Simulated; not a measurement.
# Simulated scanning tunnelling microscopy of Ir(511)

Constant-current images of Ir(511), simulated with PBE, 22 × 10 k-points in the plane, at a sample bias of −0.5 V and +0.5 V. Heights count from the topmost atom.

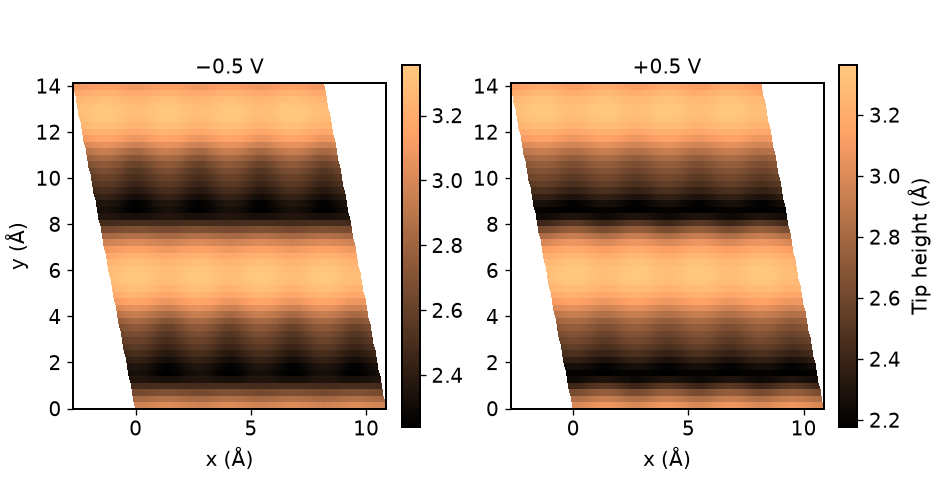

At −0.5 V, where electrons tunnel out of filled states of the sample, the tip stands highest along rows of Ir atoms, the edges of this face's steps, and its height varies by 1.11 Å. At +0.5 V, where electrons tunnel into empty states of the sample, the tip stands highest along rows of Ir atoms, the edges of this face's steps, and its height varies by 1.19 Å. Both polarities show the maximum at the same kind of site. The images rest on the density of states at the tip's centre (Tersoff–Hamann), without a real tip's shape or forces.

The run (SCF and DOS, PBE, Ir, 11 atoms, k-mesh 22×10×1, cutoff 420 eV) took 7 min on 4 threads of Arm Neoverse V1, shared host.
